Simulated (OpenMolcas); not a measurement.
# SiH₃: excited-state calculation

System: SiH₃, multiplicity 2, SMILES [SiH3].
Method: CASSCF/6-31G (OpenMolcas 26.06).

The geometry comes from this level: PBE0-D4/def2-TZVP.

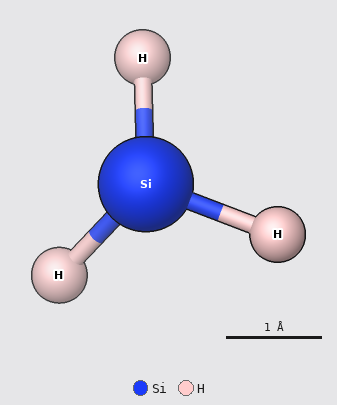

**Figure 1.** The input geometry (ball-and-stick view, seen at a tilt). Bond lengths as drawn: H–Si 1.49 Å.

### Input
```
>>> EXPORT MOLCAS_PRINT=2

&GATEWAY
  Coord
  4
  angstrom
  Si       0.293780      -0.026900      -0.164030
  H        0.559150       0.665300       1.123900
  H       -0.224040      -1.401650       0.060130
  H       -0.628890       0.763250      -1.019990
  Basis=6-31G
  Group=NoSym

&SEWARD

&RASSCF
  FileOrb=$CurrDir/step1.RasOrb
  Spin=2
  Nactel=3 0 0
  Inactive=7
  Ras2=3
  CIRoot=2 2 1
  OrbListing=Nothing
  OrbAppear=Compact
```

Hardware: 1 thread of Arm Neoverse V2, 24 GiB of memory available, shared host.

Command:
```bash
export MOLCAS_MEM=1860
pymolcas step2.input > step2.log
```

### Output
```
--- Start Module: gateway ---

                                              &GATEWAY

                       available to each process: 1.9 GB of memory, 1 thread

++    Symmetry information:
      ---------------------

                    Character Table for C1

                             E
                    a        1  x, y, xy, Rz, z, xz, Ry, yz, Rx, I
--

++    Basis set information:
      ----------------------

      Basis set label: SI.6-31G.........

      Electronic valence basis set:
      ------------------
      Associated Effective Charge  14.000000 au
      Associated Actual Charge     14.000000 au
      Nuclear Model: Point charge

      Shell  nPrim  nBasis  Cartesian Spherical Contaminant
         s      16       4        X
         p      10       3        X

      Basis set label: H.6-31G.........

      Electronic valence basis set:
      ------------------
      Associated Effective Charge   1.000000 au
      Associated Actual Charge      1.000000 au
      Nuclear Model: Point charge

      Shell  nPrim  nBasis  Cartesian Spherical Contaminant
         s       4       2        X
--

++    Molecular structure info:
      -------------------------

                    ************************************************
                    **** Cartesian Coordinates / bohr, angstrom ****
                    ************************************************

     Center  Label                x              y              z                     x              y              z
        1      SI1              0.555164      -0.050834      -0.309972              0.293780      -0.026900      -0.164030
        2      H2               1.056640       1.257235       2.123863              0.559150       0.665300       1.123900
        3      H3              -0.423374      -2.648735       0.113629             -0.224040      -1.401650       0.060130
        4      H4              -1.188430       1.442333      -1.927502             -0.628890       0.763250      -1.019990

                    ***************************************
                    *    InterNuclear Distances / bohr    *
                    ***************************************

               1 SI1           2 H2            3 H3            4 H4
    1 SI1      0.000000
    2 H2       2.808216        0.000000
    3 H3       2.808214        4.635524        0.000000
    4 H4       2.808215        4.635532        4.635554        0.000000

                    *******************************************
                    *    InterNuclear Distances / angstrom    *
                    *******************************************

               1 SI1           2 H2            3 H3            4 H4
    1 SI1      0.000000
    2 H2       1.486044        0.000000
    3 H3       1.486043        2.453014        0.000000
    4 H4       1.486043        2.453018        2.453030        0.000000

                    **************************************
                    *    Valence Bond Angles / degree    *
                    **************************************
                          Atom centers                 Phi
                      2 H2       1 SI1      3 H3       111.25
                      2 H2       1 SI1      4 H4       111.25
                      3 H3       1 SI1      4 H4       111.25
--

            Nuclear Potential Energy             15.60329600 au

--- Stop Module: gateway /rc=_RC_ALL_IS_WELL_ ---

--- Start Module: seward ---

                                              &SEWARD

                       available to each process: 1.9 GB of memory, 1 thread

               SEWARD will generate:
                  Multipole Moment integrals up to order  2
                  Kinetic Energy integrals
                  Nuclear Attraction integrals (point charge)
                  One-Electron Hamiltonian integrals
                  Velocity integrals
                  Orbital angular momentum around (  0.4830  -0.0442  -0.2697 )
                  Velocity quadrupole around (  0.4830  -0.0442  -0.2697 )
                  Two-Electron Repulsion integrals

                   Integrals are discarded if absolute value <: 1.00E-14
                   Integral cutoff threshold is set to       <: 1.00E-16

            Nuclear Potential Energy             15.60329600 au

      Basis set specifications :
      Symmetry species         a
      Basis functions           19

--- Stop Module: seward /rc=_RC_ALL_IS_WELL_ ---

--- Start Module: rasscf ---

                                              &RASSCF

                       available to each process: 1.9 GB of memory, 1 thread

      Header of the ONEINT file:
      --------------------------

      OrdInt status: non-squared

      Cartesian coordinates in angstrom:
      -----------------------------------------------------
      No.  Label        X            Y            Z
      -----------------------------------------------------
       1   SI1        0.29378000  -0.02690000  -0.16403000
       2   H2         0.55915000   0.66530000   1.12390000
       3   H3        -0.22404000  -1.40165000   0.06013000
       4   H4        -0.62889000   0.76325000  -1.01999000
      -----------------------------------------------------
      Nuclear repulsion energy =   15.60329600

++    Wave function specifications:
      -----------------------------

      Number of closed shell electrons          14
      Number of electrons in active shells       3
      Max number of holes in RAS1 space          0
      Max nr of electrons in RAS3 space          0
      Number of inactive orbitals                7
      Number of active orbitals                  3
      Number of secondary orbitals               9
      Spin quantum number                      0.5
      State symmetry                             1
--

++    Orbital specifications:
      -----------------------

      Symmetry species                           1
                                                 a
      Frozen orbitals                            0
      Inactive orbitals                          7
      Active orbitals                            3
      RAS1 orbitals                              0
      RAS2 orbitals                              3
      RAS3 orbitals                              0
      Secondary orbitals                         9
      Deleted orbitals                           0
      Number of basis functions                 19
--

++    CI expansion specifications:
      ----------------------------

      Number of CSFs                             8
      Number of determinants                     9
      Number of root(s) required                 2
      Root chosen for geometry opt.              2
      CI roots used                              1     2
      weights                                0.500 0.500
      highest root included in the CI            2
      max. size of the explicit Hamiltonian      8
--

++    Optimization specifications:
      ----------------------------

      RASSCF algorithm: Conventional
      Maximum number of macro iterations       200
      Maximum number of SX iterations          100
      Threshold for RASSCF energy            1.000E-08
      Threshold for max MO rotation          1.000E-01
      Threshold for max BLB element          1.000E-04
      Level shift parameter                  5.000E-01
      Make Quasi-Newton update
--

      The MO-coefficients are taken from the file:
      step1.RasOrb
      Title: RASSCF canonical orbitals for CASPT2

      Total molecular charge    0.00

      ************************************************************************************************************************
      *                                            Wave function control section                                             *
      ************************************************************************************************************************

                                         RASSCF iterations: Energy and convergence statistics
                                         ----------------------------------------------------

          iter iter root      energy       change     param      element    value   shift minimum  type update hh:mm:ss
 Nr of preliminary CI iterations:   1
        1   1    9    0  -290.44794508    0.00E+00   1.09E-01*   8  18 1 -3.15E-02*  0.32   0.00    SX    NO    0:00:00
        2   1    9    0  -290.45336439   -5.42E-03*  1.01E-01*   8  18 1 -1.02E-02*  0.32   0.00    SX    NO    0:00:00
        3   1   13    0  -290.45658336   -3.22E-03*  1.04E-01*   6   8 1 -9.15E-03*  0.31   0.00    SX    NO    0:00:00
        4   1   14    0  -290.45911323   -2.53E-03*  8.85E-02    6   8 1 -9.65E-03*  0.30   0.00    SX    NO    0:00:00
        5   1    8    0  -290.46086400   -1.75E-03*  9.68E-02    6   8 1 -8.84E-03*  0.31   2.50    LS   YES    0:00:00
        6   1    8    0  -290.46218504   -1.32E-03*  7.68E-02    6   8 1 -7.02E-03*  0.31   2.01    LS   YES    0:00:00
        7   1    9    0  -290.46265837   -4.73E-04*  3.48E-02    8  12 1  5.25E-03*  0.31   1.32    QN   YES    0:00:00
        8   1    9    0  -290.46296774   -3.09E-04*  3.25E-02    8  12 1  3.69E-03*  0.31   2.03    LS   YES    0:00:00
        9   1    9    0  -290.46307490   -1.07E-04*  1.99E-02    8  12 1  2.38E-03*  0.32   1.09    QN   YES    0:00:00
       10   1    8    0  -290.46315894   -8.40E-05*  1.10E-02    7   8 1 -1.28E-03*  0.31   1.58    LS   YES    0:00:00
       11   1    8    0  -290.46317170   -1.28E-05* -5.40E-03    8  12 1 -1.49E-03*  0.31   1.02    QN   YES    0:00:00
       12   1    8    0  -290.46319125   -1.96E-05* -7.94E-03    8  12 1 -9.60E-04*  0.31   2.50    LS   YES    0:00:00
       13   1    8    0  -290.46320262   -1.14E-05*  3.00E-03    8  13 1 -6.57E-04*  0.31   1.05    QN   YES    0:00:00
       14   1    7    0  -290.46320666   -4.03E-06*  4.45E-03    8  18 1  4.02E-04*  0.31   2.50    LS   YES    0:00:00
       15   1    7    0  -290.46320884   -2.19E-06*  1.60E-03    8  17 1  3.71E-04*  0.31   0.98    QN   YES    0:00:00
       16   1    7    0  -290.46320960   -7.59E-07*  1.23E-03    9  12 1 -2.11E-04*  0.31   1.77    LS   YES    0:00:00
       17   1    6    0  -290.46320977   -1.71E-07*  5.23E-04    9  12 1 -1.43E-04*  0.31   0.98    QN   YES    0:00:00
       18   1    6    0  -290.46320989   -1.13E-07*  3.12E-04    9  12 1 -8.43E-05   0.31   1.60    LS   YES    0:00:00
       19   1    6    0  -290.46320990   -1.82E-08* -1.65E-04    9  12 1 -4.94E-05   0.31   1.00    QN   YES    0:00:00
       20   1    5    0  -290.46320992   -1.20E-08* -1.31E-04    9  12 1 -2.22E-05   0.31   1.72    QN   YES    0:00:00
       21   1    5    0  -290.46320992   -3.18E-09   2.28E-05    8  14 1 -3.85E-06   0.31   1.07    QN   YES    0:00:00
      Convergence after 21 iterations
       22   1    5    0  -290.46320992   -1.46E-10   2.28E-05    6  12 1 -1.69E-06   0.31   1.07    QN   YES    0:00:00

      ************************************************************************************************************************
                                                      Wave function printout:
                       occupation of active orbitals, and spin coupling of open shells (u,d: Spin up or down)
      ************************************************************************************************************************

      Note: transformation to natural orbitals
      has been made, which may change the order of the CSFs.

      printout of CI-coefficients larger than  0.05 for root  1
      energy=    -290.577083
      conf/sym  111     Coeff  Weight
             1  2u0   0.86069 0.74078
             2  u20  -0.48662 0.23679
             4  udu  -0.07537 0.00568
             6  uud   0.07377 0.00544
             8  0u2   0.09712 0.00943

      printout of CI-coefficients larger than  0.05 for root  2
      energy=    -290.349336
      conf/sym  111     Coeff  Weight
             1  2u0  -0.47943 0.22986
             2  u20  -0.85967 0.73904
             3  20u   0.06739 0.00454
             4  udu  -0.06187 0.00383
             5  02u  -0.13643 0.01861

      Natural orbitals and occupation numbers for root  1
      sym 1:   1.975884   1.000170   0.023946

      Natural orbitals and occupation numbers for root  2
      sym 1:   1.002346   1.978961   0.018692

      ************************************************************************************************************************
      *                                                    Final results                                                     *
      ************************************************************************************************************************

++    Final optimization conditions:
      ------------------------------

      Average CI energy                            -290.46320992
      RASSCF energy for state  2                   -290.34933641
      Super-CI energy                                -0.00000000
      RASSCF energy change                           -0.00000000
      Max change in MO coefficients              -3.510E-05
      Max non-diagonal density matrix element     2.281E-05
      Maximum BLB matrix element                 -1.692E-06
      (orbital pair   6,  12 in symmetry   1)
      Norm of electronic gradient            3.736E-02
--

      Final state energy(ies):
      ------------------------

::    RASSCF root number  1 Total energy:   -290.57708343
::    RASSCF root number  2 Total energy:   -290.34933641
      Von Neumann Entropy (Root   1) =  0.59369

      Mulliken population analysis for root number:  1
      -----------------------------------------------

++    Molecular charges:
      ------------------

      Mulliken charges per centre
      ---------------------------

                SI1     H2      H3      H4
      Total   13.6043  1.1061  1.1448  1.1448

      N-E      0.3957 -0.1061 -0.1448 -0.1448

      Total electronic charge=   17.000000

      Total            charge=   -0.000000
--

      Expectation values of various properties for root number:  1
      -----------------------------------------------------------

++    Molecular properties:
      ---------------------

      Charge (e):
                      =   -0.0000
      Dipole Moment (debye):
      Origin of the operator (angstrom)=    0.2556   -0.0234   -0.1427
                   X=  2.1821E-01               Y= -4.0296E-02               Z= -1.6255E-01           Total=  2.7507E-01
      Quadrupole Moment (debye*angstrom):
      Origin of the operator (angstrom)=    0.2556   -0.0234   -0.1427
                  XX= -1.6834E+01              XY=  3.1370E-02              XZ=  1.5474E-01              YY= -1.6523E+01
                  YZ=  1.1961E-01              ZZ= -1.6407E+01
      In traceless form (debye*angstrom)
                  XX= -3.6873E-01              XY=  4.7055E-02              XZ=  2.3211E-01              YY=  9.7213E-02
                  YZ=  1.7942E-01              ZZ=  2.7151E-01
--

      Mulliken spin population analysis for root number:  1
      ---------------------------------------------------

++    Molecular charges:
      ------------------

      Mulliken spin population per centre
      ---------------------------

                SI1     H2      H3      H4
      Total    0.9808 -0.0102  0.0147  0.0147

      Total electronic spin=    1.000000
--

      Von Neumann Entropy (Root   2) =  0.57758

      Mulliken population analysis for root number:  2
      -----------------------------------------------

++    Molecular charges:
      ------------------

      Mulliken charges per centre
      ---------------------------

                SI1     H2      H3      H4
      Total   13.9409  0.8758  1.0917  1.0917

      N-E      0.0591  0.1242 -0.0917 -0.0917

      Total electronic charge=   17.000000

      Total            charge=   -0.000000
--

      Expectation values of various properties for root number:  2
      -----------------------------------------------------------

++    Molecular properties:
      ---------------------

      Charge (e):
                      =   -0.0000
      Dipole Moment (debye):
      Origin of the operator (angstrom)=    0.2556   -0.0234   -0.1427
                   X= -1.4932E+00               Y=  1.1243E+00               Z=  2.8131E+00           Total=  3.3775E+00
      Quadrupole Moment (debye*angstrom):
      Origin of the operator (angstrom)=    0.2556   -0.0234   -0.1427
                  XX= -2.0403E+01              XY=  8.3232E-01              XZ=  3.0413E+00              YY= -1.5795E+01
                  YZ=  1.5808E+00              ZZ= -1.4711E+01
      In traceless form (debye*angstrom)
                  XX= -5.1498E+00              XY=  1.2485E+00              XZ=  4.5620E+00              YY=  1.7618E+00
                  YZ=  2.3712E+00              ZZ=  3.3880E+00
--

      Mulliken spin population analysis for root number:  2
      ---------------------------------------------------

++    Molecular charges:
      ------------------

      Mulliken spin population per centre
      ---------------------------

                SI1     H2      H3      H4
      Total    0.1370  0.7555  0.0538  0.0537

      Total electronic spin=    1.000000
--

      Average orbitals are written to the RASORB file
      Natural orbitals for root   1 are written to the RASORB.1 file
      Natural orbitals for root   2 are written to the RASORB.2 file
      Spin density orbitals for root   1 are written to the SPDORB.1 file
      Spin density orbitals for root   2 are written to the SPDORB.2 file

--- Stop Module: rasscf /rc=_RC_ALL_IS_WELL_ ---
--- Module rasscf spent 1 second ---

.##################.
.# Happy landing! #.
.##################.

    Timing: Wall=1.86 User=1.37 System=0.37
```

### Summary

| quantity | value |
| --- | --- |
| outcome | converged |
| total energy | −290.577083 hartree |
| CASSCF energy | −290.577083 hartree |
| basis functions | 19 |
| wall time | 2 s |
| peak memory | 0.37 GiB |

### Notes

Further notes kept with the run: an active orbital turned away from the chosen space.
